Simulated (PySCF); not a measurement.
H2O2 (SMILES OO)

Input

```
{"job": {"kind": "sp", "xc": "wB97X", "basis": "ma-def2-TZVP", "d3": "d3bj", "grid": 2}, "charge": 0, "multiplicity": 1}
O     -0.604437     0.164891     0.356202
O      0.432770    -0.462571    -0.380895
H     -0.833266     0.896820    -0.233141
H      1.180300    -0.355225     0.223098
```

Launched as:

```sh
OMP_NUM_THREADS=1 python redox_run.py task.json out
```

Geometry: PBE0-D3(BJ)/def2-SVP.

All numbers below come from DFT single point, gas phase, functional wB97X in PySCF 2.14.0, density-fitted response routines.

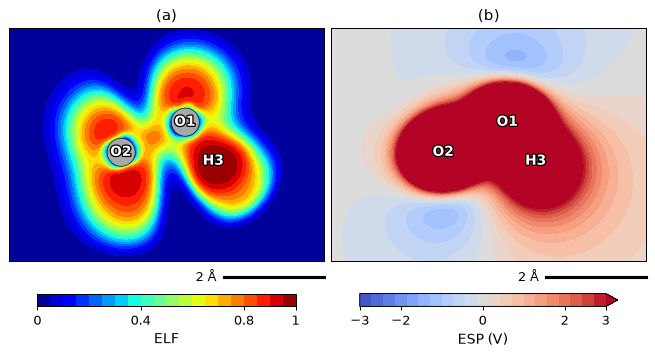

Figure 1. (a) electron localisation function; (b) molecular electrostatic potential on the plane of atoms O2, O1 and H3. Grey discs cover the atomic cores in the ELF map.

Describe what can be read from this map.

- Atoms in the plane: O and H.
- O–O (1.42 Å): the ELF peaks at about 0.75 between the atoms (localised, covalent bonding).
- O–H (0.97 Å): the ELF climbs to about 1 towards the hydrogen, as it does in any bond to H: a covalent bond by its length.
- The ELF also peaks beside O2 and O1, away from the bonds: lone-pair regions.
- In this plane, outside the dense part of the molecule, the potential is most negative (−1.3 V) near O1 and O2.

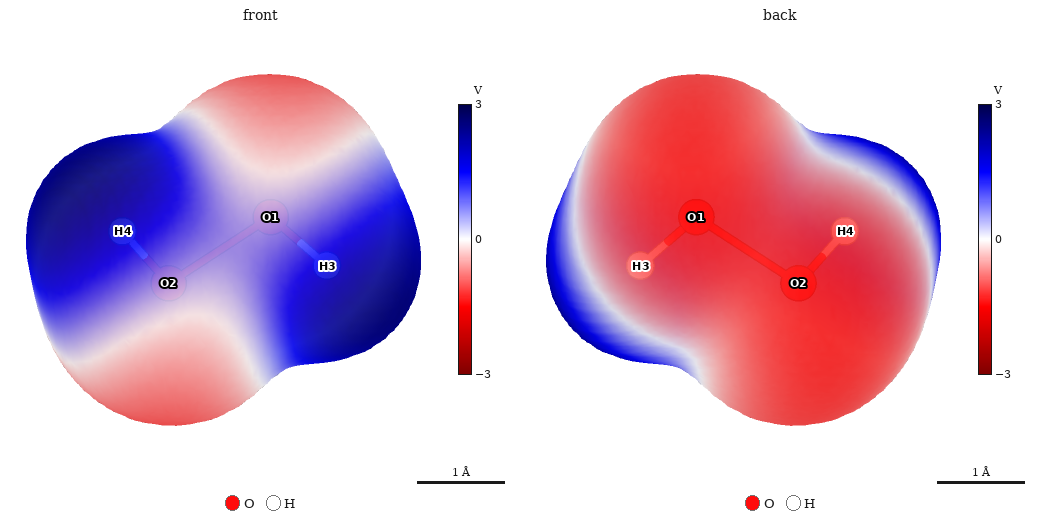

Figure 2. The molecular electrostatic potential painted on the density surface at 0.002 e/bohr³, seen from the front and from behind; red is negative and blue positive.

Describe the electrostatic potential map.

The most negative region (about −1.4 V) lies over O1 and O2, the most positive (about +2.7 V) over H3 and H4.

How polar is the molecule by this calculation?

Its dipole moment is 1.77 D.

The PySCF run behind this (4 atoms in its input) took 0.65 s of wall time on one thread of AMD EPYC 9R45, with a peak memory of 0.45 GiB. The host was shared with other jobs, which can slow a run.
